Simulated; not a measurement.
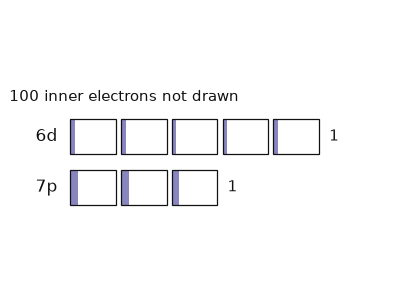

**Figure 1.** The outer shells as the input fills them: a box for each of the 2l + 1 orbitals, shaded by the share of the shell that is filled, with the electron count at the right.

**Atomic calculation for No**

The neutral nobelium atom in the configuration [Rn] 5f14 6d1 7p1. Computed at this level: scalar-relativistic Kohn-Sham, PBE, spin-unpolarised, spherical densities, point nucleus (the in-house radial solver).

### Summary

| quantity | value |
| --- | --- |
| outcome | converged |
| total energy | −36592.2222 hartree |
| kinetic energy | 45546.2195 hartree |
| electron–nucleus energy | −94972.2277 hartree |
| Hartree energy | 13405.9942 hartree |
| exchange–correlation energy | −572.208189 hartree |
| radius at density 0.001 e/bohr³ | 5.09 bohr |
| SCF iterations | 17 |
| hardware | 1 thread of Arm Neoverse N1, 77 GiB of memory available, shared host |

### Input file
```
Z 102
configuration [Rn] 5f14 6d1 7p1
relativity scalar-relativistic
functional pbe,pbe
spin unpolarised
nucleus point
c 137.035999084
```

Energies in input and log are in hartree, lengths in bohr.

Launched within a batch (the task file carries these settings):
```bash
python <driver script> task.json out
```

### Output
```
1s      1   2.0000       -5529.93854560
2s      1   2.0000       -1077.37231705
2p      1   6.0000        -854.61121456
3s      1   2.0000        -280.53582136
3p      1   6.0000        -220.20967334
3d      1  10.0000        -176.71704789
4s      1   2.0000         -75.51949949
4p      1   6.0000         -55.94245438
4d      1  10.0000         -39.36473833
4f      1  14.0000         -22.81649820
5s      1   2.0000         -17.48463958
5p      1   6.0000         -11.18204242
5d      1  10.0000          -5.45511008
5f      1  14.0000          -0.28327258
6s      1   2.0000          -2.42319237
6p      1   6.0000          -1.01278948
6d      1   1.0000          -0.05754760
7p      1   1.0000          -0.06469692
Etot -36592.222189948014
Ekin 45546.21945422124
Encl -94972.22768032484
Eh 13405.994224825423
Exc -572.208188669838
err 1.048145677480896e-08
it 17
```

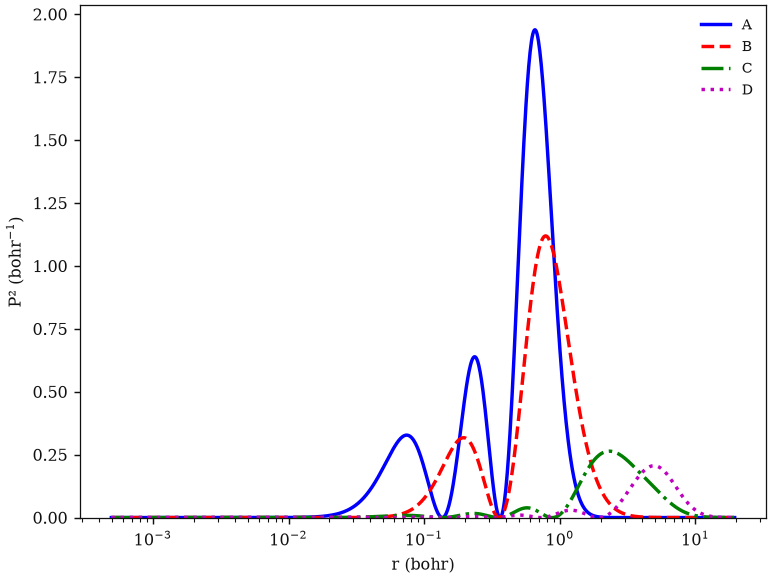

**Figure 2.** The radial probability densities P² of 7p, 6d, 5f and 5d. A is 5d; B is 5f; C is 6d; D is 7p. 5d: outer maximum at 0.654 bohr, ⟨r⟩ = 0.716 bohr, 2 nodes, eigenvalue −148.4 eV; 5f: outer maximum at 0.785 bohr, ⟨r⟩ = 1.06 bohr, 1 node, eigenvalue −7.71 eV; 6d: outer maximum at 2.31 bohr, ⟨r⟩ = 3.81 bohr, 3 nodes, eigenvalue −1.57 eV; 7p: outer maximum at 4.94 bohr, ⟨r⟩ = 5.87 bohr, 5 nodes, eigenvalue −1.76 eV.

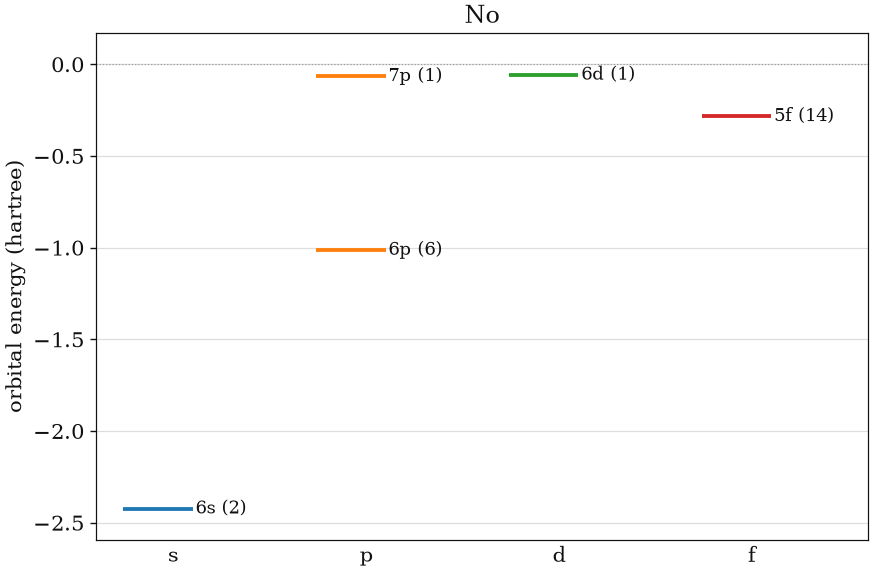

**Figure 3.** The outer levels are drawn by angular momentum (occupations in brackets). The highest occupied level is 6d at −0.0575 hartree. The highest 4 occupied levels, from the top down, are 6d (−0.0575 hartree), 7p (−0.0647 hartree), 5f (−0.283 hartree), 6p (−1.01 hartree).

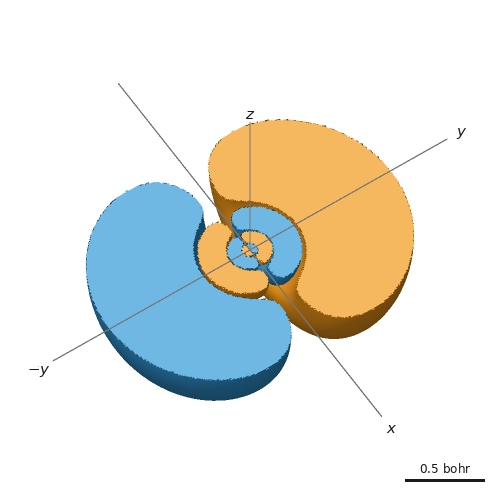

**Figure 4.** One occupied orbital is shown. The surface of constant |ψ| that holds about 95 % of the electron is drawn, orange where ψ is positive and blue where it is negative, with the half in front of the xy plane cut away and the cut face painted. The radial function comes from the spherical calculation and is multiplied by a real spherical harmonic; the overall sign is chosen so that the largest lobe of P(r) is positive; at the scalar-relativistic level it is the large component. It is 5p(y). It has the nodal plane xz and 3 radial nodes, at r = 0.0519, 0.148 and 0.346 bohr. The outermost maximum of P² lies at 0.588 bohr, ⟨r⟩ = 0.621 bohr, 90 % of the charge lies within 0.882 bohr, and the eigenvalue is −304.3 eV, with 6 electrons in the shell.

The run behind this took 0.32 s of wall time on one thread of Arm Neoverse N1. The machine was shared, so the time is rough.
